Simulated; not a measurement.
# Mg on Mo(100): change of the work function

Aim: the work function of Mo(100) at several coverages of Mg (hollow site), and the dipole that each adsorbate carries.

Program: an electronic-structure code. Level of theory: plane-wave DFT, PBE, built-in PAW. Results are calculated unless marked as measured.

### 1. Starting point

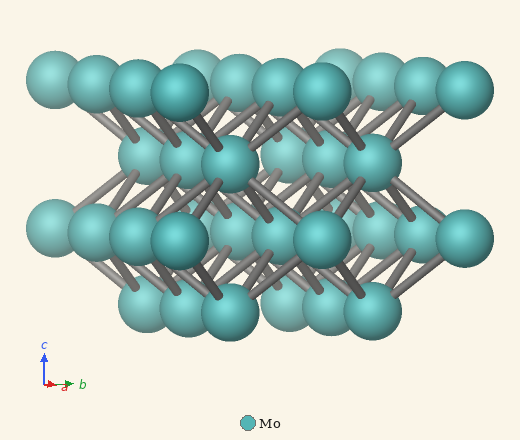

Start, viewed from the side, with the c axis up; molybdenum teal. 3×2×1 cells are drawn. Some periodic images of atoms are drawn too.

The cell holds 4 atoms: 4 Mo. Cell: a = 3.150 Å, b = 3.150 Å, c = 22.725 Å, α = 90.0°, β = 90.0°, γ = 90.0°. Vacuum lies along c.

### 2. The clean slab

The bare slab comes first, as the zero from which every change is counted. The two lowest layers are held at bulk places and the upper ones relax. The dipole correction removes the false field that a one-sided slab makes across the periodic vacuum, so each face gets a flat vacuum level of its own.

Input file input.yaml:

```yaml
crystal:
  lattice:
    - [3.15, 0.0, 0.0]
    - [0.0, 3.15, 0.0]
    - [0.0, 0.0, 22.725]
  atoms:
    - { symbol: Mo, position: [0.5, 0.5, 0.396039604] }
    - { symbol: Mo, position: [0.0, 0.0, 0.4653465347] }
    - { symbol: Mo, position: [0.5, 0.5, 0.5346534653] }
    - { symbol: Mo, position: [0.0, 0.0, 0.603960396] }
kpoints:
  mp_grid: { grid: [12, 12, 1] }
hamiltonian:
  xc: pbe
scf:
  occupations: { method: fermi_dirac, width: 0.1 }
  convergence: { dr2_threshold: 1.0e-08 }
efield:
  axis: 3
  dipole_correction: true
  ramp_position: 0.97
  ramp_width: 0.06
relax:
  f_tol: 0.02
  max_steps: 60
  constraints: [{ sites: [0, 1] }]
output:
  write_potential: true
  write_density: true
  volumetric_format: npy
```

The run is started by

```
> dft run input.yaml --threads 4 --pin off --max-ram 16384MiB --backend cpu --events-out ev --progress --plain --runs-dir out
```

Numbers of over 12 decimals in the logs are rounded to 6 here.

Log:

```text
Engine: dft, aarch64-unknown-linux-gnu
Pseudopotentials: kind: paw
Pseudopotential: Mo, paw, valence charge 14, recommended cutoff 420 eV (normal), Mo.paw
Functional definition: PBE
  parameter kappa = 0.804
  parameter beta = 0.066725
  exchange = pbe_x(kappa = kappa, mu = beta*pi^2/3)
  correlation = pbe_c(beta = beta)
Crystal: 4 atoms, lattice volume = 225.489 Å³
Basis set: ecut = 420 eV, 4451 PW (Γ), exchange–correlation on 48×48×320 points (8 copies of the dense FFT grid, shifted against one another)
Bands: 34, of which v1, the nominal top of the filled ones, is band 28 counted from 1 (27 counted from 0)
Symmetry: 8 space group operations
k-points: 28 of 144
Non-local potential: Mo, projectors of the file, l = 0: 3, l = 1: 2, l = 2: 2, l = 3: 1
PAW form: soft (Blöchl's): semilocal exchange-correlation on the pseudo side does not see the compensation charge
PAW one-centre angular grid: Mo, 590 points (default); XC on 64 Gauss nodes
Initial density: superposition of atomic densities (neutral atoms: chi_scale 0, normalization atom), corrected by the library's trained network
Initial wavefunctions: pseudopotential atomic-orbital guess
Functional: x = pbe(κ = 0.804, μ = 0.219515), c = pbe(β = 0.066725)
SCF iter   1: F=—  HF=-19819.857183 eV  |F-HF|=—  |Δ(HF+E_count)|=         —  Δρ=6.46e-3  dr2=1.68e-1  ethr=1.77e-3  p=0.000 e·Å  D=5.31e-14 V/Å  ΔV_dip=-0.00 eV  dr2_dipole=4.23e-8  V_vac-E_F(+/−)=4.13/4.13 eV  ⟨swp⟩=7.9  Hψ=4534  notcnv=0
efield: sawtooth ramp at fractional position 0.9700 (set: `efield.ramp_position`, or a place that a band, a saddle search or an elastic batch's reference lends), width 0.0600; the density the first Hamiltonian is built on has a dipole p = 0.000 e·Å; the dipole correction subtracts the counter field D = 5.31e-14 V/Å, which shifts the + side's vacuum level by -0.00 eV against the − side's; the planar-averaged density in the ramp window peaks in size at 6.3e-6 e/Å³
preconditioner: auto → LDOS  [metal: Δε(μ)=0.004 eV  Ē_g=3.404 eV  σ=0.100 eV  W_gap=0.01  n_scr=42 (ndim 8)  ℏωp=12.1 eV  f_vac=0.620  D(μ)=5.04/eV (n_scr^D=18)  β→1.0]
SCF iter   2: F=—  HF=-19819.835507 eV  |F-HF|=—  |Δ(HF+E_count)|=   2.17e-2  Δρ=3.81e-3  dr2=6.65e-2  ethr=2.99e-4  p=-0.000 e·Å  D=-4.00e-6 V/Å  ΔV_dip=0.00 eV  dr2_dipole=5.03e-8  V_vac-E_F(+/−)=3.88/3.88 eV  ⟨swp⟩=2.1  Hψ=1706  notcnv=0
SCF iter   3: F=—  HF=-19819.832402 eV  |F-HF|=—  |Δ(HF+E_count)|=   3.10e-3  Δρ=9.68e-4  dr2=4.70e-3  ethr=1.19e-4  p=0.000 e·Å  D=4.44e-7 V/Å  ΔV_dip=-0.00 eV  dr2_dipole=8.26e-9  V_vac-E_F(+/−)=3.92/3.92 eV  ⟨swp⟩=2.0  Hψ=1362  notcnv=0
SCF iter   4: F=—  HF=-19819.832390 eV  |F-HF|=—  |Δ(HF+E_count)|=   1.28e-5  Δρ=2.83e-4  dr2=4.47e-4  ethr=8.39e-6  p=0.000 e·Å  D=1.14e-6 V/Å  ΔV_dip=-0.00 eV  dr2_dipole=1.89e-12  V_vac-E_F(+/−)=3.88/3.88 eV  ⟨swp⟩=2.2  Hψ=1282  notcnv=0
SCF iter   5: F=—  HF=-19819.832356 eV  |F-HF|=—  |Δ(HF+E_count)|=   3.39e-5  Δρ=7.75e-5  dr2=1.80e-5  ethr=7.98e-7  p=0.000 e·Å  D=1.07e-6 V/Å  ΔV_dip=-0.00 eV  dr2_dipole=2.30e-11  V_vac-E_F(+/−)=3.87/3.87 eV  ⟨swp⟩=2.6  Hψ=1580  notcnv=0
SCF iter   6: F=—  HF=-19819.832363 eV  |F-HF|=—  |Δ(HF+E_count)|=   7.48e-6  Δρ=2.58e-5  dr2=3.87e-6  ethr=3.22e-8  p=0.000 e·Å  D=6.49e-7 V/Å  ΔV_dip=-0.00 eV  dr2_dipole=3.10e-11  V_vac-E_F(+/−)=3.87/3.87 eV  ⟨swp⟩=2.8  Hψ=1817  notcnv=0
SCF iter   7: F=—  HF=-19819.832426 eV  |F-HF|=—  |Δ(HF+E_count)|=   6.27e-5  Δρ=7.78e-6  dr2=1.65e-7  ethr=6.91e-9  p=0.000 e·Å  D=3.86e-7 V/Å  ΔV_dip=-0.00 eV  dr2_dipole=2.72e-12  V_vac-E_F(+/−)=3.87/3.87 eV  ⟨swp⟩=2.1  Hψ=1328  notcnv=0
SCF iter   8: F=—  HF=-19819.832426 eV  |F-HF|=—  |Δ(HF+E_count)|=   2.54e-7  Δρ=2.79e-6  dr2=1.63e-8  ethr=2.94e-10  p=0.000 e·Å  D=2.09e-7 V/Å  ΔV_dip=-0.00 eV  dr2_dipole=4.63e-13  V_vac-E_F(+/−)=3.87/3.87 eV  ⟨swp⟩=2.8  Hψ=1941  notcnv=0
SCF iter   9: F=-19819.832426 eV  HF=-19819.832426 eV  |F-HF|=1.78e-9  |Δ(HF+E_count)|=   7.14e-8  Δρ=7.77e-7  dr2=2.00e-9  ethr=1.79e-11  p=0.000 e·Å  D=7.87e-8 V/Å  ΔV_dip=-0.00 eV  dr2_dipole=1.30e-14  V_vac-E_F(+/−)=3.87/3.87 eV  ⟨swp⟩=10.3  Hψ=6762  notcnv=0
SCF 1 converged in 9 iterations: F = -19819.832426 eV  dr2 = 2.00e-9
  greatest PAW one-centre occupation: 0.998 electrons in one spin orbital (limit 2), on the Mo atom at site 3 (counted from 0), in its partial waves of l = 0
relax step   1: F+E_penalty+E_count = -19819.83242618 eV  Δ(F+E_penalty+E_count) = +0.000e0 eV  max|allowed force component| = 1.563e0 eV/Å  Δτ_max = 0.0000 Å  (9 SCF iters, accepted)
Initial density: handed on by an earlier stage of this run
Initial wavefunctions: those handed on with the density
iter 1 solved again at ethr=1.37e-3 eV; its pass at ethr=3.10e-3 eV (dr2=7.67e-1 eV) is discarded
SCF iter   1: F=—  HF=-19819.972387 eV  |F-HF|=—  |Δ(HF+E_count)|=         —  Δρ=1.17e-2  dr2=8.97e-1  ethr=1.37e-3  p=0.000 e·Å  D=2.00e-6 V/Å  ΔV_dip=-0.00 eV  dr2_dipole=1.48e-1  V_vac-E_F(+/−)=3.95/3.95 eV  ⟨swp⟩=1.7  Hψ=3994  notcnv=0
efield: sawtooth ramp at fractional position 0.9700 (set: `efield.ramp_position`, or a place that a band, a saddle search or an elastic batch's reference lends), width 0.0600; the density the first Hamiltonian is built on has a dipole p = 0.000 e·Å; the dipole correction subtracts the counter field D = 2.00e-6 V/Å, which shifts the + side's vacuum level by -0.00 eV against the − side's; the planar-averaged density in the ramp window peaks in size at 3.6e-6 e/Å³
preconditioner: auto → LDOS  [metal: Δε(μ)=0.032 eV  Ē_g=3.589 eV  σ=0.100 eV  W_gap=0.08  n_scr=42 (ndim 8)  ℏωp=12.1 eV  f_vac=0.627  D(μ)=4.75/eV (n_scr^D=14)  β→1.0]
SCF iter   2: F=—  HF=-19819.959709 eV  |F-HF|=—  |Δ(HF+E_count)|=   1.27e-2  Δρ=6.99e-3  dr2=2.69e-1  ethr=1.37e-3  p=0.002 e·Å  D=1.33e-3 V/Å  ΔV_dip=-0.03 eV  dr2_dipole=5.55e-5  V_vac-E_F(+/−)=3.83/3.86 eV  ⟨swp⟩=2.6  Hψ=1633  notcnv=0
SCF iter   3: F=—  HF=-19819.938875 eV  |F-HF|=—  |Δ(HF+E_count)|=   2.08e-2  Δρ=3.48e-3  dr2=6.96e-2  ethr=4.81e-4  p=-0.001 e·Å  D=-5.15e-4 V/Å  ΔV_dip=0.01 eV  dr2_dipole=7.95e-4  V_vac-E_F(+/−)=3.89/3.88 eV  ⟨swp⟩=2.3  Hψ=1716  notcnv=0
SCF iter   4: F=—  HF=-19819.932358 eV  |F-HF|=—  |Δ(HF+E_count)|=   6.52e-3  Δρ=5.12e-4  dr2=1.23e-3  ethr=1.24e-4  p=-0.001 e·Å  D=-4.45e-4 V/Å  ΔV_dip=0.01 eV  dr2_dipole=5.08e-6  V_vac-E_F(+/−)=3.88/3.87 eV  ⟨swp⟩=2.0  Hψ=1281  notcnv=0
SCF iter   5: F=—  HF=-19819.932189 eV  |F-HF|=—  |Δ(HF+E_count)|=   1.69e-4  Δρ=2.46e-4  dr2=3.81e-4  ethr=2.19e-6  p=-0.000 e·Å  D=-3.42e-4 V/Å  ΔV_dip=0.01 eV  dr2_dipole=1.77e-5  V_vac-E_F(+/−)=3.88/3.87 eV  ⟨swp⟩=2.1  Hψ=1355  notcnv=0
[...]
SCF iter   4: F=—  HF=-19819.995783 eV  |F-HF|=—  |Δ(HF+E_count)|=   8.35e-4  Δρ=1.70e-4  dr2=7.94e-5  ethr=1.71e-5  p=0.002 e·Å  D=1.50e-3 V/Å  ΔV_dip=-0.03 eV  dr2_dipole=3.57e-8  V_vac-E_F(+/−)=3.83/3.87 eV  ⟨swp⟩=2.1  Hψ=1234  notcnv=0
SCF iter   5: F=—  HF=-19819.995790 eV  |F-HF|=—  |Δ(HF+E_count)|=   7.81e-6  Δρ=6.33e-5  dr2=2.25e-5  ethr=1.42e-7  p=0.002 e·Å  D=1.35e-3 V/Å  ΔV_dip=-0.03 eV  dr2_dipole=2.56e-6  V_vac-E_F(+/−)=3.83/3.86 eV  ⟨swp⟩=2.6  Hψ=1573  notcnv=0
SCF iter   6: F=—  HF=-19819.995792 eV  |F-HF|=—  |Δ(HF+E_count)|=   1.58e-6  Δρ=2.10e-5  dr2=1.94e-6  ethr=4.01e-8  p=0.002 e·Å  D=1.32e-3 V/Å  ΔV_dip=-0.03 eV  dr2_dipole=1.27e-7  V_vac-E_F(+/−)=3.83/3.86 eV  ⟨swp⟩=2.1  Hψ=1228  notcnv=0
SCF iter   7: F=—  HF=-19819.995852 eV  |F-HF|=—  |Δ(HF+E_count)|=   6.03e-5  Δρ=5.32e-6  dr2=1.22e-7  ethr=3.46e-9  p=0.002 e·Å  D=1.32e-3 V/Å  ΔV_dip=-0.03 eV  dr2_dipole=4.36e-9  V_vac-E_F(+/−)=3.83/3.86 eV  ⟨swp⟩=2.4  Hψ=1589  notcnv=0
SCF iter   8: F=—  HF=-19819.995852 eV  |F-HF|=—  |Δ(HF+E_count)|=   1.00e-7  Δρ=1.60e-6  dr2=1.75e-8  ethr=2.18e-10  p=0.002 e·Å  D=1.31e-3 V/Å  ΔV_dip=-0.03 eV  dr2_dipole=3.63e-9  V_vac-E_F(+/−)=3.83/3.86 eV  ⟨swp⟩=2.8  Hψ=1764  notcnv=0
SCF iter   9: F=-19819.995852 eV  HF=-19819.995852 eV  |F-HF|=9.71e-10  |Δ(HF+E_count)|=   8.04e-9  Δρ=5.20e-7  dr2=1.68e-9  ethr=1.79e-11  p=0.002 e·Å  D=1.32e-3 V/Å  ΔV_dip=-0.03 eV  dr2_dipole=8.97e-13  V_vac-E_F(+/−)=3.83/3.86 eV  ⟨swp⟩=9.5  Hψ=6427  notcnv=0
SCF 3 converged in 9 iterations: F = -19819.995852 eV  dr2 = 1.68e-9
relax step   3: F+E_penalty+E_count = -19819.99585247 eV  Δ(F+E_penalty+E_count) = -6.360e-2 eV  max|allowed force component| = 3.074e-2 eV/Å  Δτ_max = 0.0603 Å  (9 SCF iters, accepted)
SCF iter   1: F=—  HF=-19819.996165 eV  |F-HF|=—  |Δ(HF+E_count)|=         —  Δρ=8.57e-4  dr2=8.98e-3  ethr=9.06e-5  p=0.002 e·Å  D=1.32e-3 V/Å  ΔV_dip=-0.03 eV  dr2_dipole=1.81e-3  V_vac-E_F(+/−)=3.83/3.86 eV  ⟨swp⟩=1.9  Hψ=1536  notcnv=0
efield: sawtooth ramp at fractional position 0.9700 (set: `efield.ramp_position`, or a place that a band, a saddle search or an elastic batch's reference lends), width 0.0600; the density the first Hamiltonian is built on has a dipole p = 0.002 e·Å; the dipole correction subtracts the counter field D = 1.32e-3 V/Å, which shifts the + side's vacuum level by -0.03 eV against the − side's; the planar-averaged density in the ramp window peaks in size at 1.1e-6 e/Å³
preconditioner: auto → LDOS  [metal: Δε(μ)=0.033 eV  Ē_g=3.506 eV  σ=0.100 eV  W_gap=0.08  n_scr=42 (ndim 8)  ℏωp=12.1 eV  f_vac=0.625  D(μ)=4.83/eV (n_scr^D=14)  β→1.0]
SCF iter   2: F=—  HF=-19819.996021 eV  |F-HF|=—  |Δ(HF+E_count)|=   1.44e-4  Δρ=5.39e-4  dr2=2.47e-3  ethr=1.60e-5  p=0.001 e·Å  D=1.04e-3 V/Å  ΔV_dip=-0.02 eV  dr2_dipole=2.34e-5  V_vac-E_F(+/−)=3.84/3.86 eV  ⟨swp⟩=1.2  Hψ=1182  notcnv=0
SCF iter   3: F=—  HF=-19819.995899 eV  |F-HF|=—  |Δ(HF+E_count)|=   1.22e-4  Δρ=2.39e-4  dr2=4.91e-4  ethr=4.40e-6  p=0.002 e·Å  D=1.20e-3 V/Å  ΔV_dip=-0.03 eV  dr2_dipole=2.95e-5  V_vac-E_F(+/−)=3.83/3.86 eV  ⟨swp⟩=2.0  Hψ=1265  notcnv=0
SCF iter   4: F=—  HF=-19819.995857 eV  |F-HF|=—  |Δ(HF+E_count)|=   4.24e-5  Δρ=3.09e-5  dr2=3.13e-6  ethr=8.78e-7  p=0.002 e·Å  D=1.22e-3 V/Å  ΔV_dip=-0.03 eV  dr2_dipole=6.45e-9  V_vac-E_F(+/−)=3.83/3.86 eV  ⟨swp⟩=2.3  Hψ=1244  notcnv=0
SCF iter   5: F=—  HF=-19819.995925 eV  |F-HF|=—  |Δ(HF+E_count)|=   6.88e-5  Δρ=1.41e-5  dr2=1.17e-6  ethr=5.58e-9  p=0.002 e·Å  D=1.24e-3 V/Å  ΔV_dip=-0.03 eV  dr2_dipole=4.04e-8  V_vac-E_F(+/−)=3.83/3.86 eV  ⟨swp⟩=3.4  Hψ=1792  notcnv=0
SCF iter   6: F=—  HF=-19819.995926 eV  |F-HF|=—  |Δ(HF+E_count)|=   2.80e-7  Δρ=5.13e-6  dr2=1.86e-7  ethr=2.09e-9  p=0.002 e·Å  D=1.28e-3 V/Å  ΔV_dip=-0.03 eV  dr2_dipole=5.71e-10  V_vac-E_F(+/−)=3.83/3.86 eV  ⟨swp⟩=2.1  Hψ=1172  notcnv=0
SCF iter   7: F=—  HF=-19819.995926 eV  |F-HF|=—  |Δ(HF+E_count)|=   5.30e-8  Δρ=1.57e-6  dr2=1.27e-8  ethr=3.32e-10  p=0.002 e·Å  D=1.30e-3 V/Å  ΔV_dip=-0.03 eV  dr2_dipole=2.23e-9  V_vac-E_F(+/−)=3.83/3.86 eV  ⟨swp⟩=2.1  Hψ=1377  notcnv=0
SCF iter   8: F=-19819.995926 eV  HF=-19819.995926 eV  |F-HF|=1.34e-9  |Δ(HF+E_count)|=   1.53e-8  Δρ=7.40e-7  dr2=3.55e-9  ethr=1.79e-11  p=0.002 e·Å  D=1.31e-3 V/Å  ΔV_dip=-0.03 eV  dr2_dipole=4.23e-10  V_vac-E_F(+/−)=3.83/3.86 eV  ⟨swp⟩=9.5  Hψ=6468  notcnv=0
SCF 4 converged in 8 iterations: F = -19819.995926 eV  dr2 = 3.55e-9
relax step   4: F+E_penalty+E_count = -19819.99592565 eV  Δ(F+E_penalty+E_count) = -7.318e-5 eV  max|allowed force component| = 1.546e-2 eV/Å  Δτ_max = 0.0082 Å  (8 SCF iters, accepted)
NSCF: frozen V_eff on 28 k-points
the band table was solved once a step of the walk had ended and its energy, with any forces and stress, was formed, with the checks that follow a solve (4367 applications of the Hamiltonian). They found nothing against the state; the energy, forces and stress were not computed again (output.eigenvalues in the input reference)
WARN: The output density's exchange-correlation potential varies sharply where the density is thin. Do not read a vacuum level from v_tot or v_xc, or from such a field of the output density. On a cell that repeats whose density bears no net charge and no dipole along the vacuum's axis use v_es (v_loc + v_h of the components); under efield.dipole_correction with no amplitude use v_es + v_field, which holds any externa [...]
SCF converged after 8 iterations
Free energy (F): -19819.995926 eV
Harris-Foulkes:  -19819.995926 eV  (|F-HF|=1.34e-9)
Internal energy: -19819.831584 eV  (E = F + TS)
E sigma→0 (E₀):  -19819.913755 eV
Entropy (-TS):   -0.164342 eV (-41.086 meV/atom)
Fermi energy:    3.091665 eV
Dipole field:    D = 0.001336 V/Å  (p = 0.001665 e·Å, saw-weighted, corrected)
Work function:   Φ+ = 3.8304 eV   Φ− = 3.8607 eV
Levels:          The Fermi level and band energies are counted from a zero that moves with the ramp; work functions are not
--- Per-component energies (eV) ---
  E_band       = -1200.370314
  E_kinetic    = 1757.431237
  E_local      = -61048.384503  (includes V_loc(G=0)·N_el)
  E_nonlocal   = 576.034451
  E_hartree    = 29500.156884
  E_xc         = -728.348904
  E_vxc        = -908.366798  (∫ρ·V_xc dr)
  E_paw        = -12806.173053  (= ΣΔE_a)
  E_vpaw       = -577.392229  (= ΣTr[D̂ρ^β])
  E_aug_tail   = 0.000173  (compensation charges beyond the density's cutoff)
  E_efield     = 0.000001  (sawtooth field / dipole correction)
  E_vefield    = 0.001109  (∫n·V_field dr)
  E_ewald      = 22929.452132
  E_smearing   = -0.164342  (= −TS)
  E_closure    = -0.000000  (closes the sum)
  Σ components = -19819.995926   (vs F -19819.995926, Δ=0.00e0)
--- Forces (eV/Å), atoms counted from 1 ---
  atom   1  Mo     0.00000000     0.00000000     1.65152032
  atom   2  Mo    -0.00000000    -0.00000000    -1.62582730
  atom   3  Mo    -0.00000000     0.00000000    -0.01546452
  atom   4  Mo    -0.00000000    -0.00000000    -0.01025982
  max |Σ_I F_I| component: 3.13e-5 eV/Å
--- Band table (eV; the first three rows and the last of 28) ---
  k-point 0: bands = [... 24 lower, 2.2590, 2.3854, 2.7744, 2.7744, 2.9609, 3.1738, 3.5683, 4.0581, ... 2 higher]
  k-point 1: bands = [... 24 lower, 2.1366, 2.5640, 2.6745, 2.8675, 3.0661, 3.2840, 3.3118, 4.2016, ... 2 higher]
  k-point 2: bands = [... 24 lower, 1.7856, 2.4339, 2.6427, 2.8755, 3.0846, 3.3152, 3.7837, 4.2707, ... 2 higher]
  k-point 27: bands = [... 24 lower, 2.0985, 2.0985, 4.6522, 4.7294, 4.7294, 4.7682, 5.2975, 5.5297, ... 2 higher]
--- Relaxed structure (4 steps of the walk, 4 accepted, 0 SCFs on fresh bases) ---
  F+E_penalty+E_count = -19819.99592565 eV   max|allowed force component| = 1.546e-2 eV/Å
  atoms:
    - { symbol: Mo, position: [0.500000, 0.500000, 0.396039604] }
    - { symbol: Mo, position: [0.0, 0.0, 0.4653465347] }
    - { symbol: Mo, position: [0.500000, 0.500000, 0.537601] }
    - { symbol: Mo, position: [-7.781659398498363e-18, 0, 0.598409] }
```

The job ended after 19 s (4 threads of Arm Neoverse V1, shared host; peak memory 0.56 GiB).

The steps of the relaxation:

| step | energy less that of the first step (eV) | largest force component (eV/Å) |
| --- | --- | --- |
| 1 | 0.0000 | 1.5631 |
| 2 | -0.0998 | 1.2124 |
| 3 | -0.1634 | 0.0307 |
| 4 | -0.1635 | 0.0155 |

The run keeps the 8 symmetry operations that it works with, so distortions that break them were not tested.

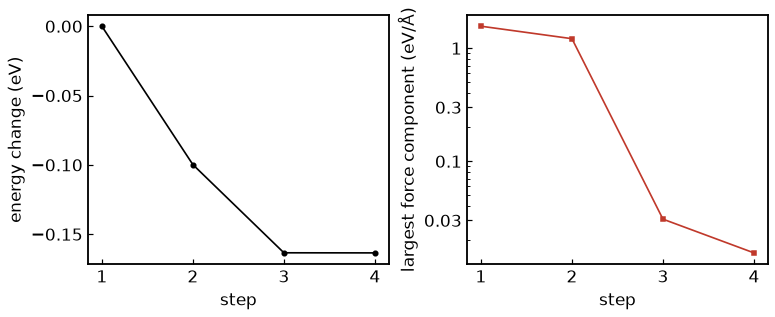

Energy and largest force along the relaxation.

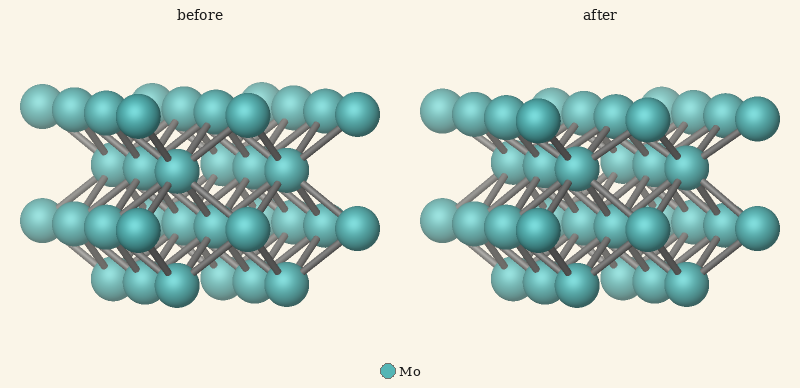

The structure before and after the relaxation, drawn at the same scale.

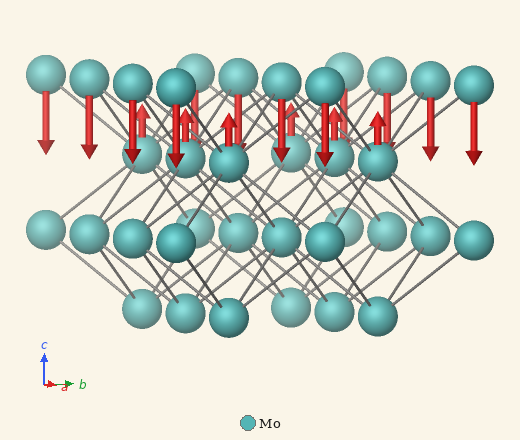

Displacements in the relaxation, exaggerated; the longest in the cell stands for 0.13 Å. 3×2×1 cells are drawn. Some periodic images of atoms are drawn too.

The atoms that moved most (Å):

```csv
atom,dx,dy,dz,length
Mo4,0.000,0.000,-0.126,0.126
Mo3,0.000,0.000,0.067,0.067
```

Numbers from this step:

* energy at zero smearing: -19819.9138 eV
* work function, upper face: 3.830 eV
* work function, lower face: 3.861 eV
* dipole along the normal: 0.001665 e·Å
* step between the vacuum levels: -0.03036 eV

Running mean over 1.575 Å of the planar mean; the ramp of the sawtooth is left out. Table of electron's electrostatic potential energy less the Fermi level by z:

| z (Å) | electron's electrostatic potential energy less the Fermi level (eV) |
| --- | --- |
| 4 | 3.86 |
| 6 | 3.78 |
| 8 | -2.54 |
| 10 | -12.3 |
| 12 | -12.7 |
| 14 | -9.24 |
| 16 | 3.54 |
| 18 | 3.83 |

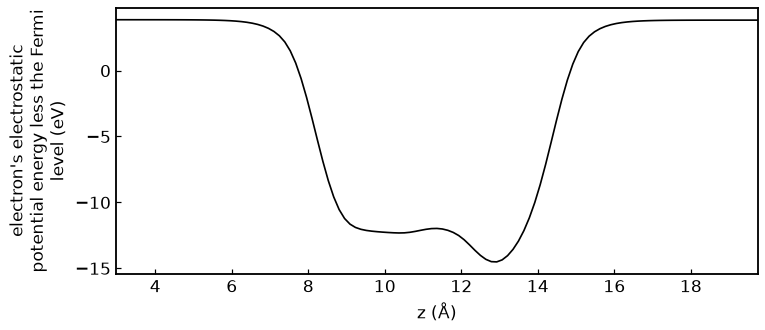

Electron's electrostatic potential energy less the Fermi level, plotted against z.

The relaxation took 4 steps and lowered the energy by 0.16 eV; the largest force on the free atoms ends at 0.015 eV/Å.

The work function of the upper face is 3.83 eV.

(Continued in part 2 of 4.)

[Logs are printed without paths, hosts, clocks, repeated set-up lines and the standing remarks that a program may print on its own settings, such as how far it seeks lower states.]

[Hosts, paths, dates, database ids (printed as entryN), source tags and the programs' standing remarks are cut or masked in the printed files.]

[Maps of the electrostatic potential energy from the program leave out the sawtooth potential of an applied field or a dipole correction, so their vacuum need not be flat; planar profiles and work functions include it.]
